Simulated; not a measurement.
# Kohn anomalies in Rh-Cu-Rh stack of (111) layers

Wanted: frequencies of Rh-Cu-Rh stack of (111) layers solved wavevector by wavevector at several smearings. The first relaxation steps of the session are not shown, so no cell shown is the starting entry, unless a step says so.

Program: an electronic-structure code. Level of theory: DFT LDA, scalar-relativistic, plane waves, PAW; PAW set soft_1. Results are calculated unless marked as measured.

### Step 1. The cell after earlier relaxation steps

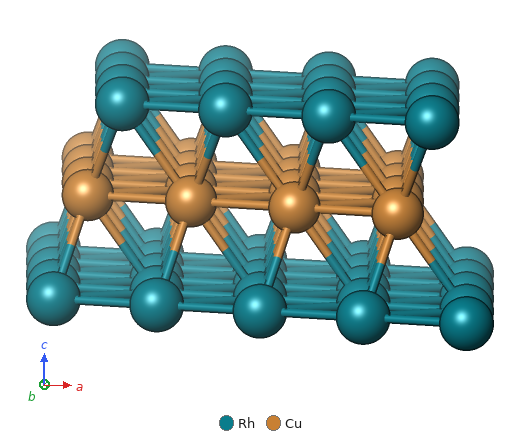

The cell as given, nearly edge on (rhodium blue, copper orange). 4×4×1 cells are drawn. Some periodic images of atoms are drawn too.

The cell holds 3 atoms: 2 Rh and 1 Cu. Its edges and angles: a = 2.557 Å, b = 2.557 Å, c = 32.137 Å, α = 90.0°, β = 90.0°, γ = 120.0°. Vacuum lies along c.

### Step 2. Relaxing tightly for phonons

Phonons are second derivatives about the minimum, so the remaining forces must be small: the thresholds are tightened. Earlier relaxation steps are not shown.

Input file input.yaml:

```yaml
crystal:
  lattice:
    - [2.5569289059, 0.0, 0.0]
    - [-1.278464453, 2.2143653882, 0.0]
    - [0.0, 0.0, 32.1369381666]
  atoms:
    - { symbol: Rh, position: [0.0, 0.0, 0.1706273153] }
    - { symbol: Cu, position: [0.3333333333, 0.6666666667, 0.2359974357] }
    - { symbol: Rh, position: [0.6666666667, 0.3333333333, 0.3013675562] }
  periodic: [true, true, false]
kpoints:
  mp_grid: { grid: [12, 12, 1] }
hamiltonian:
  xc: lda
  pseudopotentials: { kind: paw, paw: { folder: soft_1 }, xc_functional: pbe }
scf:
  occupations: { method: methfessel_paxton, width: 0.2 }
output:
  forces: true
  stress: true
  eigenvalues: true
  write_density: true
  write_potential: true
  elf: true
  volumetric_format: npy
relax:
  adjacent_minimum: "off"
  f_tol: 0.001
  max_steps: 60
  cell: { stress_2d_tol: 0.002 }
```

The run is started by

```bash
$ dft run input.yaml --threads 4 --pin off --max-ram 12288MiB --backend cpu --events-out ev --progress --plain --runs-dir out
```

Numbers of over 12 decimals in the logs are rounded to 6 here.

Log:

```text
[the first part of the log is left out]
  E_paw        = -8706.921020  (= ΣΔE_a)
  E_vpaw       = -1328.007985  (= ΣTr[D̂ρ^β])
  E_aug_tail   = 0.000928  (compensation charges beyond the density's cutoff)
  E_ewald      = 128164.035982
  E_core_change = 1.694625  (= ΣΔE_core)
  E_smearing   = -0.016662  (= −TS)
  E_closure    = -0.000000  (closes the sum)
  Σ components = -19111.039354   (vs F -19111.039354, Δ=0.00e0)
--- Forces (eV/Å), atoms counted from 1 ---
  atom   1  Rh    -0.00000000     0.00000000     0.00001792
  atom   2  Cu     0.00000000     0.00000000     0.00000000
  atom   3  Rh     0.00000000    -0.00000000    -0.00001792
  max |Σ_I F_I| component: 2.31e-18 eV/Å
--- 2D stress c σ (N/m, compression-positive) ---
       -0.001716      -0.000000      -0.000000
       -0.000000      -0.001716       0.000000
       -0.000000       0.000000      -0.000000
  P = ½ c Tr σ = -0.0017 N/m
--- Band table (eV; the first three rows and the last of 19) ---
  k-point 0: bands = ["-117.3231", "-84.0496", "-84.0493", "-75.2107", "-75.0605", "-75.0605", "-51.7366", "-51.7339", "-51.6127", "-51.6127", "-51.6126", "-51.6126", "-13.8752", "-12.0753", "-11.5321", "-8.8232", "-8.6821", "-8.6473", "-8.6473", "-8.5047", "-8.5047", "-8.3741", "-8.3741", "-7.5688", "-7.5688", "-6.3531", "-5.5234", "-5.5234", "-5.3259", "-5.3259", "-5.0472", "-0.2355"]
  k-point 1: bands = ["-117.3224", "-84.0399", "-84.0397", "-75.2100", "-75.0662", "-75.0619", "-51.7274", "-51.7249", "-51.6775", "-51.6774", "-51.6278", "-51.6277", "-13.6474", "-11.7825", "-11.2976", "-8.9397", "-8.8621", "-8.7292", "-8.4980", "-8.4722", "-8.4263", "-8.4257", "-8.1481", "-7.5294", "-7.5243", "-6.7832", "-6.3573", "-5.5724", "-5.3735", "-5.0572", "-3.8855", "-0.0343"]
  k-point 2: bands = ["-117.3206", "-84.0135", "-84.0133", "-75.2082", "-75.0816", "-75.0658", "-51.8530", "-51.8529", "-51.7018", "-51.6998", "-51.6690", "-51.6689", "-13.0220", "-11.0879", "-10.7390", "-9.3469", "-9.0521", "-8.8796", "-8.6436", "-8.3981", "-8.2599", "-8.1935", "-7.5985", "-7.4999", "-7.2802", "-7.2315", "-6.9748", "-5.7128", "-5.4911", "-4.3178", "-2.5115", "0.5565"]
  k-point 18: bands = ["-117.3119", "-83.8854", "-83.8854", "-75.1994", "-75.1200", "-75.1200", "-52.2709", "-52.2703", "-52.2687", "-52.2687", "-51.5792", "-51.5792", "-10.1823", "-9.9328", "-9.9328", "-9.3152", "-9.3152", "-8.9655", "-8.4224", "-8.4224", "-8.4117", "-8.3964", "-7.4072", "-7.4072", "-6.8449", "-5.9953", "-5.9953", "-0.1774", "-0.1774", "1.0147", "3.1464", "4.2549"]
--- Relaxed structure (4 steps of the walk, 4 accepted, 1 SCFs on fresh bases) ---
  F+E_penalty+E_count = -19111.03935410 eV   max|allowed force component| = 1.792e-5 eV/Å   (the final SCF, on the basis selected at the relaxed cell)
  cell:  # Å, volume = 181.6952 Å³
    - [2.555078, 2.884665740009778e-11, 0]
    - [-1.277539, 2.212763, 0]
    - [0, 0, 32.1369381666]
  atoms:
    - { symbol: Rh, position: [0, 0, 0.170489] }
    - { symbol: Cu, position: [0.333333, 0.666667, 0.235997] }
    - { symbol: Rh, position: [0.666667, 0.333333, 0.301505] }
```

Wall time 14 s (4 threads of Arm Neoverse V1, shared host); peak memory 0.53 GiB.

Little changed from the start: no atom moved by 0.005 Å and no cell edge by 0.1 %.

Numbers from this step:

```
metallic on mesh  : yes
gap on the k-mesh : 0 eV
```

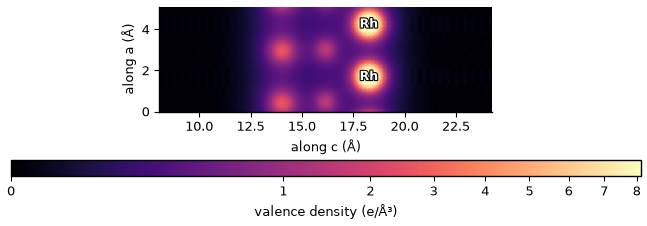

Valence density in the ca plane at fractional y = 0.333, with atoms of Rh within 0.2 Å of it. It is the smooth field of the valence electrons, not physical close to the nuclei. The colour scale is stretched toward low values. The far vacuum is left out of the map.

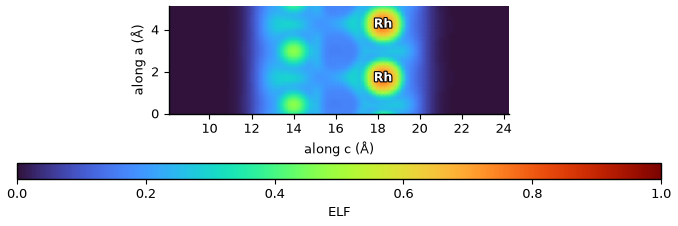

ELF in the ca plane at fractional y = 0.333, with atoms of Rh within 0.2 Å of it. It is the smooth field of the valence electrons, not physical close to the nuclei. The far vacuum is left out of the map.

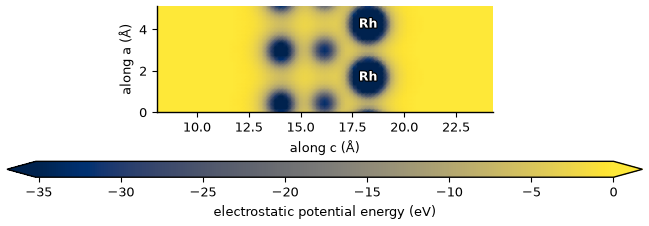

Electrostatic potential energy in the ca plane at fractional y = 0.333, with atoms of Rh within 0.2 Å of it. With pseudopotentials it is smooth inside the atoms' cores, unlike the true potential. The far vacuum is left out of the map.

### Step 3. Phonons along a line: Fermi–Dirac smearing of 0.1 eV

Each wavevector is solved by itself, so no interpolation smooths a dip of the branch.

Input file input.yaml:

```yaml
crystal:
  lattice:
    - [2.5550780607, 0.0, 0.0]
    - [-1.2775390304, 2.2127625092, 0.0]
    - [0.0, 0.0, 32.1369381666]
  atoms:
    - { symbol: Rh, position: [0.0, 0.0, 0.1704894993] }
    - { symbol: Cu, position: [0.3333333333, 0.6666666667, 0.2359974357] }
    - { symbol: Rh, position: [0.6666666667, 0.3333333333, 0.3015053722] }
  periodic: [true, true, false]
kpoints:
  mp_grid: { grid: [18, 18, 1] }
hamiltonian:
  xc: lda
  pseudopotentials: { kind: paw, paw: { folder: soft_1 }, xc_functional: pbe }
scf:
  occupations: { method: fermi_dirac, width: 0.1 }
output:
  eigenvalues: true
phonons:
  method: dfpt
  qpoints:
    - [0, 0, 0]
    - [0.166666667, 0.0, 0.0]
    - [0.333333333, 0.0, 0.0]
    - [0.5, 0.0, 0.0]
```

Log:

```text
Warning: crystal.symmetry: narrowed to the stabiliser of the run's FFT grids — unitary ops 12 → 6. A phonons.method: dfpt run fills in the rows of the dynamical matrix that it does not solve by its symmetry operations, which is exact only for operations that map its FFT grids onto themselves: filled in by any other, the frequencies could depend on the order in which like atoms are typed, or, by more than the grids' own error, on where the crystal sits among the grids' points. Excluded: 6 operations. The run can therefore solve more perturbations, solve them on more k-points, or both, and cost more. [rest of the remark cut]
The run solves and reports these wavevectors of phonons.qpoints, in the list's order, at another value: [0.166666667, 0.0, 0.0] as [0.166667, 0.0, 0.0], [0.333333333, 0.0, 0.0] as [0.333333, 0.0, 0.0].
[...]
Crystal: 3 atoms, lattice volume = 181.695 Å³
Basis set: ecut = 420 eV, 3617 PW (Γ), exchange–correlation on 36×36×432 points (8 copies of the dense FFT grid, shifted against one another)
Bands: 32, of which v1, the nominal top of the filled ones, is band 27 counted from 1 (26 counted from 0)
Symmetry: 12 space group operations
k-points: 37 of 324 (irreducible under 6 space group operations, time reversal used)
[...]
SCF iter   1: F=—  HF=-19113.843145 eV  |F-HF|=—  |Δ(HF+E_count)|=         —  Δρ=1.50e-1  dr2=3.27e1  ethr=3.10e-3  ⟨swp⟩=16.4  Hψ=9780  notcnv=0
[...]
SCF iter  18: F=-19111.113798 eV  HF=-19111.113798 eV  |F-HF|=5.28e-10  |Δ(HF+E_count)|=   4.07e-9  Δρ=3.47e-8  dr2=4.70e-12  ethr=1.00e-12  ⟨swp⟩=15.1  Hψ=10111  notcnv=0
SCF 1 converged in 18 iterations: F = -19111.113798 eV  dr2 = 4.70e-12
[...]
NSCF: frozen V_eff on 37 k-points
[...]
DFPT response loops at q = (0, 0, 0) (fractional): preconditioner auto → none (partly filled bands, converged f_vac=0.746); β = 0.50; Broyden in place of MSR1
[...]
SCF converged after 18 iterations
Free energy (F): -19111.113798 eV
[...]
Internal energy: -19110.931907 eV  (E = F + TS)
E sigma→0 (E₀):  -19111.022852 eV
Entropy (-TS):   -0.181890 eV (-60.630 meV/atom)
Fermi energy:    -5.791128 eV
[...]
--- Band table (eV; the first three rows and the last of 37) ---
  k-point 0: bands = [... 23 lower, -7.6154, -7.6154, -6.3717, -5.5447, -5.5447, -5.3506, -5.3506, -5.0650, ... 1 higher]
  k-point 1: bands = [... 23 lower, -7.6006, -7.5966, -6.6086, -6.0155, -5.5667, -5.3724, -5.2963, -4.3446, ... 1 higher]
  k-point 2: bands = [... 23 lower, -7.5380, -7.5039, -6.9839, -6.7108, -5.6315, -5.4325, -4.8447, -3.4592, ... 1 higher]
  k-point 36: bands = [... 23 lower, -7.4530, -6.8969, -6.0362, -6.0362, -0.2207, -0.2207, 0.9864, 3.1434, ... 1 higher]
--- Phonons (Γ-DFPT): 6 representative perturbations + reference (Σ response iterations 36) ---
  ASR residual: 6.098e-4 → 0.000e0 eV/Å²; symmetrization residual: 3.284e-5 eV/Å²
  The last average, over the group as it would stand without the narrowing to the FFT grids, took up to 8.996e-6 eV/Å² of the zone centre's force constants
  ASR residual per site (eV/Å²): 5.92e-4 9.92e-5 6.10e-4
  Γ frequencies (cm⁻¹): 0.00 0.00 0.00 45.58 45.58 113.74 113.74 131.61 263.84
  non-analytic LO–TO correction: not included (Born effective charges unavailable; polar crystals: no LO–TO splitting at Γ)
--- Phonons (arbitrary-q DFPT): 4 explicit q-points ---
  q = [0, 0, 0] (of the zone-centre solve; hermiticity 5.28e-6, symmetrization 4.78e-11, taken by the last average 7.24e-7): -0.00 0.00 0.00 45.58 45.58 113.74 113.74 131.61 263.84
  q = [0.166667, 0, 0] (6 solved perturbations in 1485 linear systems a pass and spin channel, the states on 324 of 324 k-point pairs; hermiticity 1.69e-6, symmetrization 5.77e-10, taken by the last average 7.78e-7): 40.17 76.10 97.88 99.12 131.10 153.64 161.49 172.75 257.41
[...]
sum rule: each row above includes the acoustic sum rule's correction from the zone centre's row sums; it moved no ω² by more than (1.27 cm⁻¹)²
```

Elapsed: 15 min, on 4 threads; peak memory 3.5 GiB; 59 min of CPU time.

Each wavevector solved by linear response. Table of frequency by |q| along the line; 7 of 9 lines:

| \|q\| along the line (Å⁻¹) | mode 1 (cm⁻¹) | mode 2 (cm⁻¹) | mode 3 (cm⁻¹) | mode 4 (cm⁻¹) | mode 5 (cm⁻¹) | mode 6 (cm⁻¹) | mode 7 (cm⁻¹) |
| --- | --- | --- | --- | --- | --- | --- | --- |
| 0.000 | 0 | 0 | 0 | 45.6 | 45.6 | 114 | 114 |
| 0.473 | 40.2 | 76.1 | 97.9 | 99.1 | 131 | 154 | 161 |
| 0.947 | 77.8 | 104 | 118 | 144 | 161 | 199 | 221 |
| 1.420 | 77.5 | 107 | 134 | 166 | 180 | 194 | 239 |

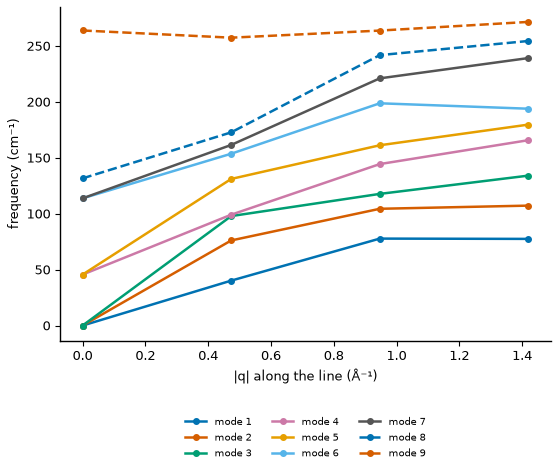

Frequency against |q| along the line.

### Step 4. Wavevectors along a line: Fermi–Dirac smearing of 0.25 eV

Each wavevector is solved by itself, so no interpolation smooths a dip of the branch.

Edit input.yaml of step 3 so:

```diff
@@ -16,3 +16,3 @@
 scf:
-  occupations: { method: fermi_dirac, width: 0.1 }
+  occupations: { method: fermi_dirac, width: 0.25 }
 output:
```

Wider smearing eases the sum over k-points of a metal but moves the result away from its zero-temperature value.

Log:

```text
[...]
band count auto-derived: 35 (N_el = 53.0; filled up to band 27; 32 by the electrons, moments and atoms)
[...]
Crystal: 3 atoms, lattice volume = 181.695 Å³
Basis set: ecut = 420 eV, 3617 PW (Γ), exchange–correlation on 36×36×432 points (8 copies of the dense FFT grid, shifted against one another)
Bands: 35, of which v1, the nominal top of the filled ones, is band 27 counted from 1 (26 counted from 0)
Symmetry: 12 space group operations
k-points: 37 of 324 (irreducible under 6 space group operations, time reversal used)
[...]
SCF iter   1: F=—  HF=-19114.354849 eV  |F-HF|=—  |Δ(HF+E_count)|=         —  Δρ=1.54e-1  dr2=3.48e1  ethr=3.10e-3  ⟨swp⟩=16.0  Hψ=10647  notcnv=0
[...]
SCF iter  17: F=-19111.512000 eV  HF=-19111.512000 eV  |F-HF|=6.18e-11  |Δ(HF+E_count)|=  2.84e-10  Δρ=2.74e-8  dr2=6.32e-13  ethr=1.00e-12  ⟨swp⟩=11.2  Hψ=8001  notcnv=0
SCF 1 converged in 17 iterations: F = -19111.512000 eV  dr2 = 6.32e-13
[...]
SCF converged after 17 iterations
Free energy (F): -19111.512000 eV
[...]
Internal energy: -19110.666994 eV  (E = F + TS)
E sigma→0 (E₀):  -19111.089497 eV
Entropy (-TS):   -0.845006 eV (-281.669 meV/atom)
Fermi energy:    -5.739219 eV
[...]
--- Band table (eV; the first three rows and the last of 37) ---
  k-point 0: bands = [... 23 lower, -7.6557, -7.6557, -6.3760, -5.5377, -5.5377, -5.3484, -5.3484, -5.0706, ... 4 higher]
  k-point 1: bands = [... 23 lower, -7.6423, -7.6319, -6.6090, -6.0155, -5.5599, -5.3705, -5.2938, -4.3485, ... 4 higher]
  k-point 2: bands = [... 23 lower, -7.5748, -7.5224, -6.9847, -6.7124, -5.6251, -5.4312, -4.8468, -3.4645, ... 4 higher]
  k-point 36: bands = [... 23 lower, -7.4881, -6.9418, -6.0525, -6.0525, -0.2536, -0.2536, 0.9671, 3.1471, ... 4 higher]
  ° read free of the cell's end (the report's vacuum.weakly_bound_levels)
[...]
ASR residual: 8.528e-4 → 0.000e0 eV/Å²; symmetrization residual: 3.324e-5 eV/Å²
[...]
ASR residual per site (eV/Å²): 8.53e-4 4.25e-4 8.41e-4
  Γ frequencies (cm⁻¹): 0.00 0.00 0.00 49.43 49.43 114.90 114.90 133.19 261.51
[...]
--- Phonons (arbitrary-q DFPT): 4 explicit q-points ---
[...]
```

Elapsed: 15 min, on 4 threads; peak memory 3.7 GiB; 58 min of CPU time.

Each wavevector solved by linear response. The frequency by |q| along the line; 7 of 9 lines:

```csv
|q| along the line (Å⁻¹),mode 1 (cm⁻¹),mode 2 (cm⁻¹),mode 3 (cm⁻¹),mode 4 (cm⁻¹),mode 5 (cm⁻¹),mode 6 (cm⁻¹),mode 7 (cm⁻¹)
0.000,0,0,0,49.4,49.4,115,115
0.473,40.2,77.0,99.7,101,133,155,163
0.947,77.3,104,120,144,161,201,221
1.420,77.6,108,135,162,176,197,238
```

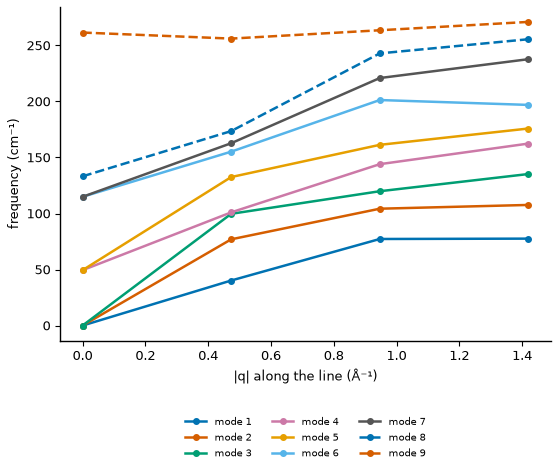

Frequency against |q| along the line.

Against step 3 (now smearing width 0.25 eV), the free energy moves by -132.7 meV an atom.

### Step 5. Phonons along a line: Fermi–Dirac smearing of 0.04 eV

The smearing blurs the Fermi surface that screens the phonons; a Fermi–Dirac width is an electronic temperature.

Edit input.yaml of step 4 so:

```diff
@@ -16,3 +16,3 @@
 scf:
-  occupations: { method: fermi_dirac, width: 0.25 }
+  occupations: { method: fermi_dirac, width: 0.04 }
 output:
```

Narrower smearing comes nearer the zero-temperature value but asks more of the mesh.

Log:

```text
[...]
Crystal: 3 atoms, lattice volume = 181.695 Å³
Basis set: ecut = 420 eV, 3617 PW (Γ), exchange–correlation on 36×36×432 points (8 copies of the dense FFT grid, shifted against one another)
Bands: 32, of which v1, the nominal top of the filled ones, is band 27 counted from 1 (26 counted from 0)
Symmetry: 12 space group operations
k-points: 37 of 324 (irreducible under 6 space group operations, time reversal used)
[...]
SCF iter   1: F=—  HF=-19113.724421 eV  |F-HF|=—  |Δ(HF+E_count)|=         —  Δρ=1.49e-1  dr2=3.20e1  ethr=3.10e-3  ⟨swp⟩=17.9  Hψ=10053  notcnv=0
[...]
SCF iter  20: F=-19111.030161 eV  HF=-19111.030161 eV  |F-HF|=2.62e-10  |Δ(HF+E_count)|=  3.93e-10  Δρ=4.96e-8  dr2=2.58e-12  ethr=1.00e-12  ⟨swp⟩=17.9  Hψ=10294  notcnv=0
SCF 1 converged in 20 iterations: F = -19111.030161 eV  dr2 = 2.58e-12
[...]
SCF converged after 20 iterations
Free energy (F): -19111.030161 eV
[...]
Internal energy: -19110.992742 eV  (E = F + TS)
E sigma→0 (E₀):  -19111.011451 eV
Entropy (-TS):   -0.037419 eV (-12.473 meV/atom)
Fermi energy:    -5.796414 eV
[...]
--- Band table (eV; the first three rows and the last of 37) ---
  k-point 0: bands = [... 23 lower, -7.6046, -7.6046, -6.3713, -5.5442, -5.5442, -5.3490, -5.3490, -5.0646, ... 1 higher]
  k-point 1: bands = [... 23 lower, -7.5896, -7.5869, -6.6084, -6.0144, -5.5661, -5.3708, -5.2954, -4.3435, ... 1 higher]
  k-point 2: bands = [... 23 lower, -7.5286, -7.4980, -6.9831, -6.7095, -5.6308, -5.4307, -4.8434, -3.4580, ... 1 higher]
  k-point 36: bands = [... 23 lower, -7.4438, -6.8858, -6.0320, -6.0320, -0.2141, -0.2141, 0.9903, 3.1424, ... 1 higher]
[...]
ASR residual: 5.493e-4 → 0.000e0 eV/Å²; symmetrization residual: 1.642e-5 eV/Å²
[...]
ASR residual per site (eV/Å²): 5.44e-4 5.47e-5 5.49e-4
  Γ frequencies (cm⁻¹): 0.00 0.00 0.00 42.15 42.15 111.35 111.35 130.82 265.27
[...]
--- Phonons (arbitrary-q DFPT): 4 explicit q-points ---
[...]
```

Run time: 14 min. Hardware: 4 threads; peak memory 3.5 GiB.

Each wavevector solved by linear response. Table of frequency by |q| along the line; 7 of 9 lines:

```csv
|q| along the line (Å⁻¹),mode 1 (cm⁻¹),mode 2 (cm⁻¹),mode 3 (cm⁻¹),mode 4 (cm⁻¹),mode 5 (cm⁻¹),mode 6 (cm⁻¹),mode 7 (cm⁻¹)
0.000,0,0,0,42.1,42.1,111,111
0.473,38.8,74.5,97.1,97.8,129,152,160
0.947,79.2,106,115,146,161,197,221
1.420,82.8,111,131,168,179,192,239
```

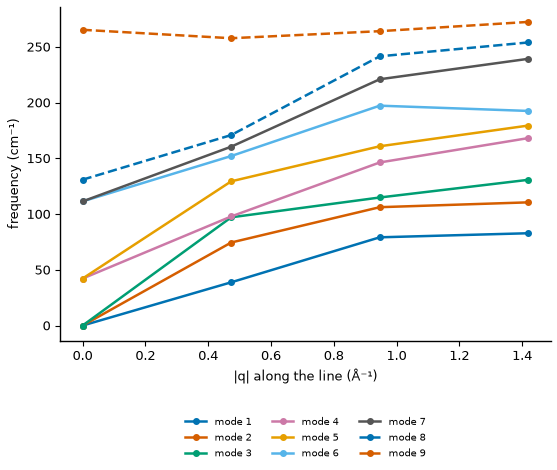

Frequency, plotted against |q| along the line.

Against step 3 (now smearing width 0.04 eV), the free energy moves by +27.9 meV an atom.

[end of part 1 of 2]

[Logs are printed without paths, hosts, clocks, repeated set-up lines and the standing remarks that a program may print on its own settings, such as how far it seeks lower states.]

[Hosts, paths, dates, database ids (printed as entryN), source tags and the programs' standing remarks are cut or masked in the printed files.]
